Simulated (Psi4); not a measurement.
# Energy and gradient calculation, with input and output: C$_{2}$H$_{6}$AlN

- system: C$_{2}$H$_{6}$AlN, multiplicity 3, SMILES CC#[N+][AlH3-]
- method: PBE/6-31G*, UKS (Psi4 1.11)

The run did not end well. The geometry is that of the parent species in another charge or spin state. The geometry comes from this level: PBE0-D4/def2-TZVP.

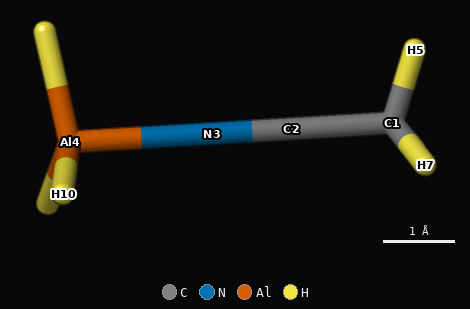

Fig. 1: The structure as given in the input (stick view, seen at a tilt; atoms are numbered from 1 in the order of the input). Sticks mark near contacts. Bond lengths as drawn: Al–H 1.60 Å, Al–N 2.02 Å, C–C 1.44 Å, C–H 1.09 Å and C–N 1.14 Å.

## Input (job.py)
```python
import psi4

psi4.set_memory('2200 MB')
psi4.set_num_threads(1)
psi4.set_output_file('run.log', False)

mol = psi4.geometry("""
0 3
C     -0.999500     1.544300    -1.216600
C     -0.344500     0.533500    -0.424400
N      0.175300    -0.267700     0.204000
Al     1.099600    -1.682300     1.317900
H     -1.498900     2.258500    -0.560000
H     -1.738400     1.077100    -1.869700
H     -0.261100     2.069000    -1.825000
H      0.538100    -2.991100     0.588600
H      0.491000    -1.317100     2.752000
H      2.621300    -1.275300     1.036200
units angstrom
symmetry c1
no_reorient
no_com
""")

psi4.set_options({
    'reference': 'uks',
    'puream': True,
    'e_convergence': 1e-09,
    'd_convergence': 1e-06,
    'scf_type': 'pk',
    'dft_radial_points': 99,
    'dft_spherical_points': 590,
    'maxiter': 100,
    'soscf': True,
    'soscf_start_convergence': 0.001,
})

result, w = psi4.gradient('pbe/6-31G*', molecule=mol, return_wfn=True)
psi4.oeprop(w, 'MAYER_INDICES', 'MULLIKEN_CHARGES', 'QUADRUPOLE')
print('gradient / Eh bohr^-1')
print(result.np.round(6))
print(f'energy = {w.energy():.10f} Eh')
for k, v in sorted(psi4.core.scalar_variables().items()):
    print(f'{k:45s} {v:18.10f}')
```

Machine: 1 thread of Intel Xeon (Granite Rapids), 64 GiB of memory available, shared host.

Run as:
```bash
python job.py
```

## Log
```
h
    h
    h

    -----------------------------------------------------------------------

    Memory:     2.0 GiB
    Threads:    1
                ecpint, einsums, f̶o̶r̶t̶e̶, gauxc, gcp, g̶d̶m̶a̶, geometric, g̶p̶u̶_̶d̶f̶c̶c̶,
                i̶n̶t̶e̶g̶r̶a̶t̶o̶r̶x̶x̶, i̶p̶i̶, libefp, m̶d̶i̶, m̶p̶2̶d̶, m̶r̶c̶c̶, ooo,
                o̶p̶e̶n̶f̶e̶r̶m̶i̶o̶n̶p̶s̶i̶4̶, pcmsolver, p̶s̶i̶4̶f̶o̶c̶k̶c̶i̶, p̶s̶i̶x̶a̶s̶,
                p̶y̶e̶i̶n̶s̶u̶m̶s̶, r̶e̶s̶p̶, s̶i̶m̶i̶n̶t̶, s̶n̶s̶m̶p̶2̶,
                v̶2̶r̶d̶m̶_̶c̶a̶s̶s̶c̶f̶

gradient() will perform analytic gradient computation.

   => Loading Basis Set <=

    Name: 6-31G*
    Role: ORBITAL
    Keyword: BASIS

         ---------------------------------------------------------
                                   SCF
                              UKS Reference
                        1 Threads,   2098 MiB Core
         ---------------------------------------------------------

  ==> Geometry <==

    Molecular point group: c1
    Full point group: C1

    Geometry (in Angstrom), charge = 0, multiplicity = 3:

       Center              X                  Y                   Z               Mass
    ------------   -----------------  -----------------  -----------------  -----------------
         C           -0.999500000000     1.544300000000    -1.216600000000    12.000000000000
         C           -0.344500000000     0.533500000000    -0.424400000000    12.000000000000
         N            0.175300000000    -0.267700000000     0.204000000000    14.003074004430
         AL           1.099600000000    -1.682300000000     1.317900000000    26.981538530000
         H           -1.498900000000     2.258500000000    -0.560000000000     1.007825032230
         H           -1.738400000000     1.077100000000    -1.869700000000     1.007825032230
         H           -0.261100000000     2.069000000000    -1.825000000000     1.007825032230
         H            0.538100000000    -2.991100000000     0.588600000000     1.007825032230
         H            0.491000000000    -1.317100000000     2.752000000000     1.007825032230
         H            2.621300000000    -1.275300000000     1.036200000000     1.007825032230

  Running in c1 symmetry.

  Rotational constants: A =      1.56986  B =      0.06244  C =      0.06244 [cm^-1]
  Rotational constants: A =  47063.09374  B =   1871.84123  C =   1871.82761 [MHz]
  Nuclear repulsion =  131.584283528494694

  Charge       = 0
  Multiplicity = 3
  Electrons    = 38
  Nalpha       = 20
  Nbeta        = 18

  ==> Algorithm <==

  SCF Algorithm Type is PK.
  DIIS enabled.
  MOM disabled.
  Fractional occupation disabled.
  Guess Type is SAD.
  Energy threshold   = 1.00e-09
  Density threshold  = 1.00e-06
  Integral threshold = 1.00e-12

  ==> Primary Basis <==

  Basis Set: 6-31G*
    Blend: 6-31G*
    Number of shells: 38
    Number of basis functions: 72
    Number of Cartesian functions: 76
    Spherical Harmonics?: true
    Max angular momentum: 2

  ==> DFT Potential <==

   => LibXC <=

    Version 7.1.2

   => Composite Functional: PBE <=

    PBE GGA Exchange-Correlation Functional

    Deriv               =              1
    GGA                 =           TRUE
    Meta                =          FALSE

    Exchange Hybrid     =          FALSE
    MP2 Hybrid          =          FALSE

   => Exchange Functionals <=

    1.0000     XC_GGA_X_PBE

   => Correlation Functionals <=

    1.0000     XC_GGA_C_PBE

   => LibXC Density Thresholds  <==

    XC_GGA_C_PBE:  1.00E-12
    XC_GGA_X_PBE:  1.00E-15

   => Molecular Quadrature <=

    Radial Scheme          =       TREUTLER
    Pruning Scheme         =           NONE
    Nuclear Scheme         =       TREUTLER

    Blocking Scheme        =         OCTREE
    BS radius alpha        =              1
    Pruning alpha          =              1
    Radial Points          =             99
    Spherical Points       =            590
    Total Points           =         556597
    Total Blocks           =           3955
    Max Points             =            256
    Max Functions          =             71
    Weights Tolerance      =       1.00E-15

  ==> Integral Setup <==

  Using in-core PK algorithm.
   Calculation information:
      Number of atoms:                  10
      Number of AO shells:              38
      Number of primitives:             96
      Number of atomic orbitals:        76
      Number of basis functions:        72

      Integral cutoff                 1.00e-12
      Number of threads:                 1

  Performing in-core PK
  Using 6909012 doubles for integral storage.
  We computed 234588 shell quartets total.
  Whereas there are 274911 unique shell quartets.

  ==> DiskJK: Disk-Based J/K Matrices <==

    J tasked:                  Yes
    K tasked:                   No
    wK tasked:                  No
    Memory [MiB]:              644
    Schwarz Cutoff:          1E-12

  Cached 100.0% of DFT collocation blocks in 0.907 [GiB].

  Minimum eigenvalue in the overlap matrix is 1.3850445596E-03.
  Reciprocal condition number of the overlap matrix is 2.9843172623E-04.
    Using symmetric orthogonalization.

  ==> Pre-Iterations <==

  SCF Guess: Superposition of Atomic Densities via on-the-fly atomic UHF (no occupation information).

   -------------------------
    Irrep   Nso     Nmo
   -------------------------
     A         72      72
   -------------------------
    Total      72      72
   -------------------------

  ==> Iterations <==

                        Total Energy        Delta E     RMS |[F,P]|

   @UKS iter SAD:  -375.93568468023847   -3.75936e+02   0.00000e+00
   @UKS iter   1:  -375.95165350653224   -1.59688e-02   1.24878e-02 ADIIS/DIIS
   @UKS iter   2:  -373.03136334388978    2.92029e+00   2.92566e-02 ADIIS/DIIS
   @UKS iter   3:  -376.28948142109391   -3.25812e+00   5.37016e-03 ADIIS/DIIS
   @UKS iter   4:  -375.84738083266393    4.42101e-01   9.57693e-03 ADIIS/DIIS
   @UKS iter   5:  -376.34971793597970   -5.02337e-01   3.20615e-03 ADIIS/DIIS
   @UKS iter   6:  -376.32491118978413    2.48067e-02   3.85666e-03 ADIIS/DIIS
   @UKS iter   7:  -376.40934593035860   -8.44347e-02   1.58217e-03 ADIIS/DIIS
   @UKS iter   8:  -376.33525511697894    7.40908e-02   3.55585e-03 ADIIS/DIIS
   @UKS iter   9:  -376.38944194015119   -5.41868e-02   2.22367e-03 ADIIS/DIIS
[... 72 lines of further cycles ...]
   @UKS iter  82:  -376.42873862803066   -1.27054e-05   3.67644e-05 SOKS, nmicro=5
   @UKS iter  83:  -376.42874468332207   -6.05529e-06   2.80329e-05 SOKS, nmicro=5
   @UKS iter  84:  -376.42874930678295   -4.62346e-06   2.83776e-05 SOKS, nmicro=5
   @UKS iter  85:  -376.42875306473741   -3.75795e-06   2.30401e-05 SOKS, nmicro=5
   @UKS iter  86:  -376.42875620947473   -3.14474e-06   2.39228e-05 SOKS, nmicro=5
   @UKS iter  87:  -376.42875888281662   -2.67334e-06   1.96006e-05 SOKS, nmicro=5
   @UKS iter  88:  -376.42876114034698   -2.25753e-06   2.02858e-05 SOKS, nmicro=5
   @UKS iter  89:  -376.42876306191533   -1.92157e-06   1.66314e-05 SOKS, nmicro=5
   @UKS iter  90:  -376.42876468666412   -1.62475e-06   1.72133e-05 SOKS, nmicro=5
   @UKS iter  91:  -376.42876606899353   -1.38233e-06   1.41043e-05 SOKS, nmicro=5
```

## Outcome

```tsv
quantity	value
outcome	stopped at the time limit
wall time	10 min
peak memory	1.2 GiB
```

## What went wrong

The run was cut off by its time limit, so the output is incomplete.
